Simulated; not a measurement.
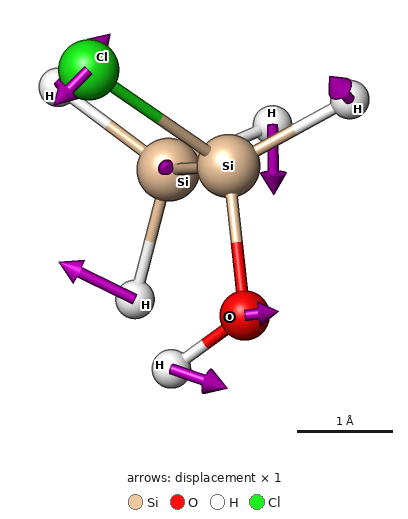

This is a relaxation of Si2H5OCl. The starting structure is drawn; purple arrows show the displacements, at their true length. The two geometries are superimposed by the best rigid fit.

Style: ball-and-stick. Shown from a free direction.

The run prepares the start of a later molecular dynamics calculation, from a guessed geometry.

All numbers below come from an electronic-structure code, RKS PBE-D4/6-31G.

Input
```yaml
crystal:
  periodic: [false, false, false]
  atoms:
    - { symbol: Si, position_ang: [0.0, 0.0, 0.0] }
    - { symbol: O, position_ang: [0.0, 0.0, 1.68] }
    - { symbol: H, position_ang: [-0.9095, -0.2814, 2.0171] }
    - { symbol: H, position_ang: [1.3768, 0.0, -0.4862] }
    - { symbol: Cl, position_ang: [-1.0032, 1.7381, -0.7093] }
    - { symbol: Si, position_ang: [-1.0456, -1.8115, -0.7393] }
    - { symbol: H, position_ang: [-1.7029, -2.4846, 0.3772] }
    - { symbol: H, position_ang: [-2.0454, -1.4265, -1.7311] }
    - { symbol: H, position_ang: [-0.0777, -2.7173, -1.3511] }
basis:
  gaussian: { orbitals: "6-31G" }
hamiltonian:
  xc: pbe
  dispersion: d4
relax:
  f_tol: 0.02
  max_steps: 40
```

Launched with:
```bash
dft run input.yaml --threads 1 --pin off --max-ram 2048MiB --backend cpu --events-out ev --progress --plain --runs-dir out
```

Describe the change and its energy.

Answer. After 11 accepted moves (12 points after the start) the energy has fallen by 12.7 kcal/mol. The largest force component goes from 2.2 to 0.014 eV/Å. The line search rejected the trial step at point 3 of the run, counted from 0. The atom that moves furthest after the best rigid fit is H7 (0.90 Å). Largest moves by element: H 0.90 Å, Cl 0.53 Å, O 0.37 Å, Si 0.17 Å. Near-neighbour distances that change, for instance: Si1–Si6 2.218 → 2.369 Å, Si1–Cl5 2.128 → 2.221 Å, Si1–O2 1.680 → 1.740 Å, Si6–H7 1.460 → 1.512 Å. Bond angles that change, for instance: Si1–O2–H3 109.5° → 120.6°, H4–Si1–Si6 109.5° → 117.0°, O2–Si1–H4 109.5° → 102.8°. Among other motions, groups turn about Si1–Si6 by about 50°.

Limits of the set-up: the basis has no polarisation functions, which atoms past neon need.

The PBE-D4/6-31G relaxation behind this (9 atoms in its input) needed 40 s (wall time) on one thread of Arm Neoverse V1, with a peak memory of 0.13 GiB. The host was shared, and the program was a development build.
